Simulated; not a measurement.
# ScAs (model cell, started as CsCl type): a soft mode frozen in, part 2 of 3

Wanted: the energy along a soft mode of ScAs (model cell, started as CsCl type) and the structure at the end.

DFT PBE, scalar-relativistic, plane waves, PAW; PAW set soft_1.

So far, highest frequency on the path or at a solved wavevector (cm⁻¹): step 2 (phonons on a q mesh) 202. Also lowest frequency on the path (cm⁻¹): step 2 -139.

The structure was built from a prototype and need not be the compound's stable phase.

## Step 5: Energy along the mode, all amplitudes (two of the runs are shown above)

An imaginary frequency means negative curvature, so the energy should fall and then rise again as anharmonic terms take over.

Numbers from this step:

* depth at the lowest point sampled: 28.03 meV/atom
* largest atomic shift at that point: 0.32 Å

Table of energy from the parent by largest atomic shift:

| largest atomic shift (Å) | energy from the parent (meV/atom) |
| --- | --- |
| 0.000 | 0 |
| 0.040 | -1.29 |
| 0.080 | -4.73 |
| 0.140 | -11.6 |
| 0.220 | -20.9 |
| 0.320 | -28.0 |
| 0.450 | -24.7 |
| 0.600 | 4.97 |

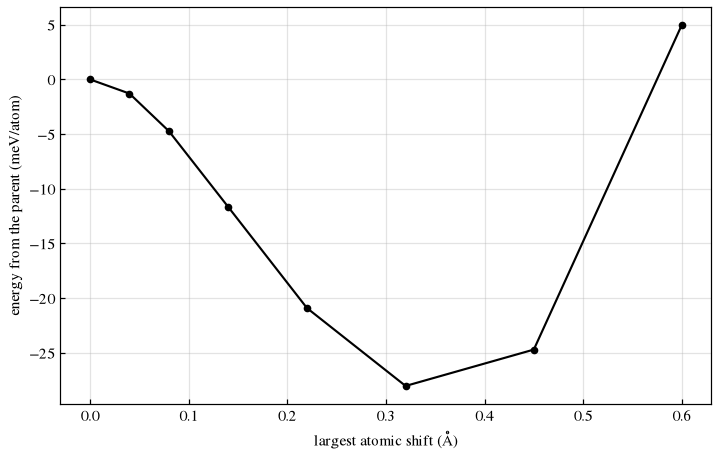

Energy from the parent, plotted against largest atomic shift.

Displacement at unit largest shift by atom:

| atom | x (Å) | y (Å) | z (Å) | size |
| --- | --- | --- | --- | --- |
| Sc1 | -1.00 | 0.00 | 0.00 | 1.00 |
| Sc2 | 1.00 | 0.00 | 0.00 | 1.00 |
| As3 | 0.00 | 0.00 | 0.00 | 0.00 |
| As4 | 0.00 | 0.00 | 0.00 | 0.00 |

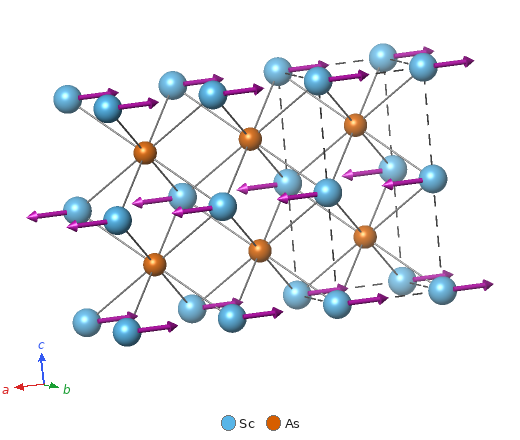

Displacement at unit largest shift as arrows, the longest 1 Å. 3×1×1 cells are drawn. Some periodic images of atoms are drawn too.

The lowest of the steps tried is at 0.32 Å, 28.0 meV/atom below the parent; the bottom of the well need not coincide with a step.

## Step 6: Relaxation from the frozen mode

Starting from the lowest point found, all atoms and the cell are let go, so that strain and other modes of the same symmetry can join in.

Contents of input.yaml:

```yaml
crystal:
  lattice:
    - [3.3902362257, 0.0, 0.0]
    - [0.0, 3.3902362257, 0.0]
    - [0.0, 0.0, 6.7804724514]
  atoms:
    - { symbol: Sc, position: [-0.0943887029, 0.0, 0.0] }
    - { symbol: Sc, position: [0.0943887029, 0.0, 0.5] }
    - { symbol: As, position: [0.5, 0.5, 0.25] }
    - { symbol: As, position: [0.5, 0.5, 0.75] }
kpoints:
  mp_grid: { grid: [12, 12, 6] }
hamiltonian:
  xc: pbe
  pseudopotentials: { kind: paw, paw: { folder: soft_1 } }
scf:
  occupations: { method: methfessel_paxton, width: 0.2 }
output:
  forces: true
  stress: true
  eigenvalues: true
relax:
  adjacent_minimum: "off"
  f_tol: 0.002
  max_steps: 120
  cell: { stress_tol: 0.03 }
```

The run is started by

```sh
> dft run input.yaml --threads 4 --pin off --max-ram 10240MiB --backend cpu --events-out ev --progress --plain --runs-dir out
```

Numbers of over 12 decimals in the logs are rounded to 6 here.

Log:

```text
[...]
Crystal: 4 atoms, lattice volume = 77.933 Å³
Basis set: ecut = 420 eV, 1507 PW (Γ), exchange–correlation on 48×48×96 points (8 copies of the dense FFT grid, shifted against one another)
Bands: 32, of which v1, the nominal top of the filled ones, is band 26 counted from 1 (25 counted from 0)
Symmetry: 8 space group operations
[...]
k-points: 196 of 864
[...]
SCF iter   1: F=—  HF=-13988.312414 eV  |F-HF|=—  |Δ(HF+E_count)|=         —  Δρ=4.98e-2  dr2=3.12e0  ethr=3.10e-3  ⟨swp⟩=5.1  Hψ=20294  notcnv=0
[...]
SCF iter   8: F=-13987.588505 eV  HF=-13987.588505 eV  |F-HF|=1.10e-8  |Δ(HF+E_count)|=   2.03e-7  S|Δr|=    0.00e0  Δρ=7.66e-6  dr2=3.96e-8  ethr=1.92e-10  ⟨swp⟩=5.7  Hψ=27793  notcnv=0
SCF 1 converged in 8 iterations: F = -13987.588505 eV  dr2 = 3.96e-8
[...]
relax step   1: F+E_penalty+E_count = -13987.58850540 eV  Δ(F+E_penalty+E_count) = +0.000e0 eV  max|allowed force component| = 6.991e-2 eV/Å  Δτ_max = 0.0000 Å  P = +1.360 GPa  Ω = 77.933 Å³  (8 SCF iters, dr2 threshold 1.00e-7 eV, accepted)
Crystal: 4 atoms, lattice volume = 80.613 Å³
Basis set: ecut = 420 eV, 1551 PW (Γ), exchange–correlation on 48×48×96 points (8 copies of the dense FFT grid, shifted against one another)
[...]
SCF iter   6: F=-13987.651262 eV  HF=-13987.651262 eV  |F-HF|=2.28e-7  |Δ(HF+E_count)|=   1.44e-6  S|Δr|=    0.00e0  Δρ=3.31e-5  dr2=2.88e-7  ethr=7.69e-10  ⟨swp⟩=5.3  Hψ=33905  notcnv=0
SCF 2 converged in 6 iterations: F = -13987.651262 eV  dr2 = 2.88e-7
[...]
relax step   2: F+E_penalty+E_count = -13987.65126176 eV  Δ(F+E_penalty+E_count) = -6.276e-2 eV  max|allowed force component| = 2.296e-1 eV/Å  Δτ_max = 0.0536 Å  P = -1.620 GPa  Ω = 80.613 Å³  energy of the carried Pulay correction = -2.584e-4 eV  (6 SCF iters, dr2 threshold 4.00e-7 eV, accepted)
Crystal: 4 atoms, lattice volume = 80.380 Å³
Basis set: ecut = 420 eV, 1547 PW (Γ), exchange–correlation on 48×48×96 points (8 copies of the dense FFT grid, shifted against one another)
[...]
SCF iter   7: F=-13987.701213 eV  HF=-13987.701212 eV  |F-HF|=2.23e-8  |Δ(HF+E_count)|=   5.70e-7  S|Δr|=    0.00e0  Δρ=1.19e-5  dr2=7.07e-8  ethr=7.69e-10  ⟨swp⟩=7.3  Hψ=34036  notcnv=0
SCF 3 converged in 7 iterations: F = -13987.701213 eV  dr2 = 7.07e-8
relax step   3: F+E_penalty+E_count = -13987.70121251 eV  Δ(F+E_penalty+E_count) = -4.995e-2 eV  max|allowed force component| = 9.940e-2 eV/Å  Δτ_max = 0.0698 Å  P = -1.446 GPa  Ω = 80.380 Å³  energy of the carried Pulay correction = -2.363e-4 eV  (7 SCF iters, dr2 threshold 4.00e-7 eV, accepted)
[...]
relax step   4: F+E_penalty+E_count = -13987.70207747 eV  Δ(F+E_penalty+E_count) = -8.650e-4 eV  max|allowed force component| = 1.577e-2 eV/Å  Δτ_max = 0.0097 Å  P = +0.673 GPa  Ω = 78.132 Å³  energy of the carried Pulay correction = -1.948e-5 eV  (7 SCF iters, dr2 threshold 4.00e-7 eV, accepted)
[...]
relax step   5: F+E_penalty+E_count = -13987.70655134 eV  Δ(F+E_penalty+E_count) = -4.474e-3 eV  max|allowed force component| = 4.268e-2 eV/Å  Δτ_max = 0.0290 Å  P = +0.137 GPa  Ω = 79.037 Å³  energy of the carried Pulay correction = -1.076e-4 eV  (6 SCF iters, dr2 threshold 4.00e-7 eV, accepted)
[...]
relax step   6: F+E_penalty+E_count = -13987.70785766 eV  Δ(F+E_penalty+E_count) = -1.306e-3 eV  max|allowed force component| = 4.309e-3 eV/Å  Δτ_max = 0.0179 Å  P = +0.413 GPa  Ω = 78.883 Å³  energy of the carried Pulay correction = -9.261e-5 eV  (6 SCF iters, dr2 threshold 4.00e-7 eV, accepted)
[...]
relax step   7: F+E_penalty+E_count = -13987.70914826 eV  Δ(F+E_penalty+E_count) = -1.291e-3 eV  max|allowed force component| = 2.283e-3 eV/Å  Δτ_max = 0.0063 Å  P = -0.015 GPa  Ω = 79.241 Å³  energy of the carried Pulay correction = -1.273e-4 eV  (5 SCF iters, dr2 threshold 4.00e-7 eV, accepted)
[...]
relax step   8: F+E_penalty+E_count = -13987.70915539 eV  Δ(F+E_penalty+E_count) = -7.134e-6 eV  max|allowed force component| = 1.502e-4 eV/Å  Δτ_max = 0.0013 Å  P = -0.001 GPa  Ω = 79.215 Å³  energy of the carried Pulay correction = -1.247e-4 eV  (6 SCF iters, dr2 threshold 2.30e-9 eV, accepted)
[...]
SCF iter   6: F=-13987.709575 eV  HF=-13987.709575 eV  |F-HF|=3.64e-12  |Δ(HF+E_count)|=  3.64e-12  S|Δr|=    0.00e0  Δρ=8.50e-8  dr2=6.61e-12  ethr=1.00e-12  ⟨swp⟩=5.0  Hψ=24739  notcnv=0
SCF 9 converged in 6 iterations: F = -13987.709575 eV  dr2 = 6.61e-12
relax step   9: F+E_penalty+E_count = -13987.70957469 eV  Δ(F+E_penalty+E_count) = -4.193e-4 eV  max|allowed force component| = 2.538e-4 eV/Å  Δτ_max = 0.0000 Å  P = +0.008 GPa  Ω = 79.215 Å³  stress off target by 1.95e-2 GPa  SCF on the basis re-selected at this cell (its energy is not comparable with the rows above)  (6 SCF iters)
basis re-selected at this cell: Δ(F+E_penalty+E_count) = -4.193e-4 eV, ΔP = +0.010 GPa vs the last step (what re-selecting the basis moved, of the pressure what is left beyond the Pulay correction that the steps carried, after the strain that the cell walked since its last selection, with what the two solves' SCF thresholds leave and, on support functions, any second-order correction that the steps lacked; it is no m [...]
SCF converged after 6 iterations
[...]
Free energy (F): -13987.709575 eV
[...]
Internal energy: -13987.710492 eV  (E = F + TS)
E sigma→0 (E₀):  -13987.709804 eV
Entropy (-TS):   0.000918 eV (0.229 meV/atom)
Fermi energy:    11.737137 eV
[...]
--- Forces (eV/Å), atoms counted from 1 ---
  atom   1  Sc     0.00025384     0.00000000     0.00000000
  atom   2  Sc    -0.00025384     0.00000000     0.00000000
  atom   3  As    -0.00000000     0.00000000     0.00000000
  atom   4  As    -0.00000000     0.00000000     0.00000000
  max |Σ_I F_I| component: 1.26e-29 eV/Å
--- Stress (GPa, compression-positive) ---
       -0.002210       0.000000       0.000000
        0.000000       0.019488       0.000000
        0.000000       0.000000       0.008093
  P = ⅓ Tr σ = 0.0085 GPa (0.085 kbar)
--- Band table (eV; the first three rows and the last of 196) ---
  k-point 0: bands = [... 22 lower, 10.8699, 10.9573, 11.0925, 11.3467, 11.3934, 12.8966, 13.6491, 13.7490, ... 2 higher]
  k-point 1: bands = [... 22 lower, 10.2604, 10.8836, 10.9774, 11.0602, 11.9323, 13.1048, 13.5183, 13.7969, ... 2 higher]
  k-point 2: bands = [... 22 lower, 10.1856, 10.7137, 10.9248, 11.0392, 12.2197, 13.0477, 13.5647, 14.0911, ... 2 higher]
  k-point 195: bands = [... 22 lower, 8.0183, 8.0183, 9.5035, 9.5035, 12.1203, 12.1203, 13.8358, 13.8358, ... 2 higher]
--- Relaxed structure (8 steps of the walk, 8 accepted, 1 SCFs on fresh bases) ---
  F+E_penalty+E_count = -13987.70957469 eV   max|allowed force component| = 2.538e-4 eV/Å   (the final SCF, on the basis selected at the relaxed cell)
  cell:  # Å, volume = 79.2148 Å³
    - [3.173879, 0.0, 0.0]
    - [0.0, 3.570492, 0.0]
    - [0.0, 0.0, 6.990174]
  atoms:
    - { symbol: Sc, position: [-0.138411, 0.0, 0] }
    - { symbol: Sc, position: [0.138411, 0.0, 0.5] }
    - { symbol: As, position: [0.5, 0.5, 0.25] }
    - { symbol: As, position: [0.5, 0.5, 0.75] }
```

Run time: 52 s. Hardware: 4 threads of Arm Neoverse V2, shared host; peak memory 0.67 GiB.

The steps of the relaxation:

| step | energy less that of the first step (eV) | largest force component (eV/Å) | pressure (GPa) | volume (Å³) |
| --- | --- | --- | --- | --- |
| 1 | 0.0000 | 0.0699 | 1.36 | 77.93 |
| 2 | -0.0628 | 0.2296 | -1.62 | 80.61 |
| 3 | -0.1127 | 0.0994 | -1.45 | 80.38 |
| 4 | -0.1136 | 0.0158 | 0.67 | 78.13 |
| 5 | -0.1180 | 0.0427 | 0.14 | 79.04 |
| 6 | -0.1194 | 0.0043 | 0.41 | 78.88 |
| 7 | -0.1206 | 0.0023 | -0.02 | 79.24 |
| 8 | -0.1207 | 0.0001 | 0.00 | 79.21 |
| 9* | -0.1211 | 0.0003 | 0.01 | 79.21 |

Relaxation steps marked * repeat the geometry before them on a plane-wave basis chosen anew for their cell, so energy and pressure can jump there.

Forces are held to the 8 operations that the run works with; a distortion that breaks them can't arise in this run.

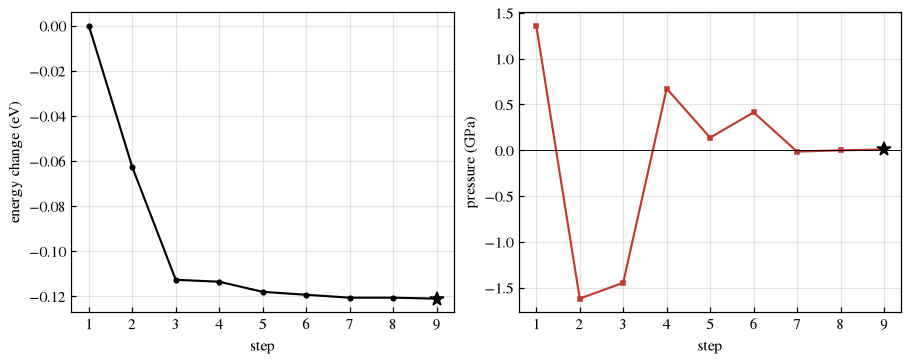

Energy and pressure along the relaxation. Stars mark steps on a basis chosen anew.

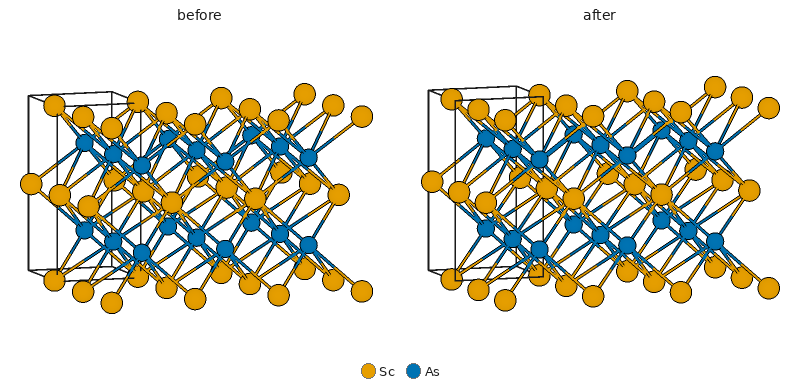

Before and after, at one scale.

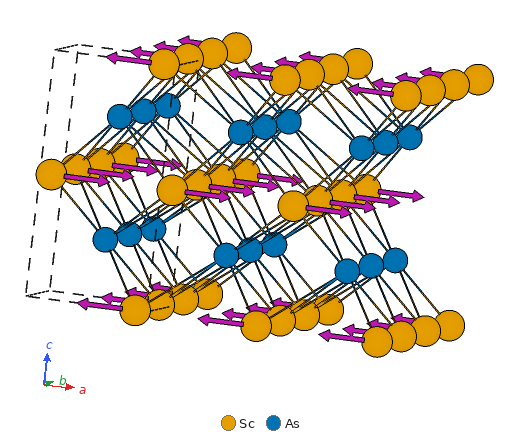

Displacements in the relaxation, exaggerated, measured against the changing cell; the longest in the cell stands for 0.14 Å. 3×3×1 cells are drawn. Some periodic images of atoms are drawn too.

| cell as run | before | after | change |
| --- | --- | --- | --- |
| a (Å) | 3.390 | 3.174 | -6.4 % |
| b (Å) | 3.390 | 3.570 | +5.3 % |
| c (Å) | 6.780 | 6.990 | +3.1 % |
| volume (Å³/atom) | 19.48 | 19.80 | +1.6 % |

The atoms that moved most (Å, as changes of fractional coordinates times the final cell):

| atom | dx | dy | dz | length |
| --- | --- | --- | --- | --- |
| Sc1 | -0.140 | 0.000 | 0.000 | 0.140 |
| Sc2 | 0.140 | 0.000 | 0.000 | 0.140 |

The relaxed structure:

```xyz
4
Lattice="3.1739 0.0000 0.0000 0.0000 3.5705 0.0000 0.0000 0.0000 6.9902" Properties=species:S:1:pos:R:3 pbc="T T T"
Sc   -0.4393    0.0000    0.0000
Sc    0.4393    0.0000    3.4951
As    1.5869    1.7852    1.7475
As    1.5869    1.7852    5.2426
```

Numbers from this step:

```
pressure        : 0.008457 GPa
volume per atom : 19.80 Å³
```

The distorted start has space group Pmma; the relaxation ends in Pmma.

## Step 7: The new phase in its own primitive cell

The relaxed structure is symmetrised, reduced to its primitive cell and relaxed tightly, as its phonons need.

input.yaml, the sections that differ from step 6:

```yaml
crystal:
  lattice:
    - [6.9901740553, 0.0, 0.0]
    - [0.0, 3.5704924103, 0.0]
    - [0.0, 0.0, 3.1738788983]
  atoms:
    - { symbol: Sc, position: [0.75, 0.0, 0.8615886827] }
    - { symbol: Sc, position: [0.25, 0.0, 0.1384113173] }
    - { symbol: As, position: [0.5, 0.5, 0.5] }
    - { symbol: As, position: [0.0, 0.5, 0.5] }
kpoints:
  mp_grid: { grid: [6, 12, 14] }
relax:
  adjacent_minimum: "off"
  f_tol: 0.001
  max_steps: 60
  cell: { stress_tol: 0.01 }
# hamiltonian, scf, output: as in step 6
```

Log:

```text
[...]
Crystal: 4 atoms, lattice volume = 79.215 Å³
Basis set: ecut = 420 eV, 1515 PW (Γ), exchange–correlation on 96×48×48 points (8 copies of the dense FFT grid, shifted against one another)
Bands: 32, of which v1, the nominal top of the filled ones, is band 26 counted from 1 (25 counted from 0)
Symmetry: 8 space group operations
[...]
k-points: 224 of 1008
[...]
--- Relaxed structure (5 steps of the walk, 5 accepted, 1 SCFs on fresh bases) ---
[...]
cell:  # Å, volume = 79.2593 Å³
    - [6.981201, 0, 0]
    - [0, 3.566237, 0]
    - [0, 0, 3.183535]
  atoms:
    - { symbol: Sc, position: [0.75, 0, 0.862618] }
    - { symbol: Sc, position: [0.250000, 0, 0.137382] }
    - { symbol: As, position: [0.500000, 0.5, 0.5] }
    - { symbol: As, position: [0, 0.5, 0.5] }
[key lines of the parts left out:]
SCF converged after 6 iterations
Free energy (F): -13987.706847 eV
Fermi energy:    11.719943 eV
P = ⅓ Tr σ = -0.0002 GPa (-0.002 kbar)
```

It took 36 s on 4 threads; peak memory 0.71 GiB.

Step by step:

| step | energy less that of the first step (eV) | largest force component (eV/Å) | pressure (GPa) | volume (Å³) |
| --- | --- | --- | --- | --- |
| 1 | 0.0000 | 0.0111 | 0.02 | 79.21 |
| 2 | -0.0002 | 0.0085 | 0.03 | 79.20 |
| 3 | -0.0002 | 0.0020 | -0.04 | 79.30 |
| 4 | -0.0002 | 0.0003 | 0.01 | 79.25 |
| 5 | -0.0002 | 0.0003 | 0.00 | 79.26 |
| 6* | -0.0002 | 0.0003 | 0.00 | 79.26 |

Relaxation steps marked * repeat the geometry before them on a plane-wave basis chosen anew for their cell, so energy and pressure can jump there.

Forces are held to the 8 operations that the run works with; a distortion that breaks them can't arise in this run.

| conventional cell, symmetrised | before | after | change |
| --- | --- | --- | --- |
| a (Å) | 6.990 | 6.981 | -0.1 % |
| b (Å) | 3.570 | 3.566 | -0.1 % |
| c (Å) | 3.174 | 3.184 | +0.3 % |
| volume (Å³/atom) | 19.80 | 19.81 | +0.1 % |

This step gave:

```yaml
pressure: -1.65e-4 GPa
volume_per_atom: 19.81 Å³
```

The largest force component left is 0.27 meV/Å and the pressure is 0.000 GPa, within the tolerances set. The cell now holds 19.81 Å³/atom.

(Continued in part 3 of 3.)

[Logs are printed without paths, hosts, clocks, repeated set-up lines and the standing remarks that a program may print on its own settings, such as how far it seeks lower states.]

[Hosts, paths, dates, database ids (printed as entryN), source tags and the programs' standing remarks are cut or masked in the printed files.]
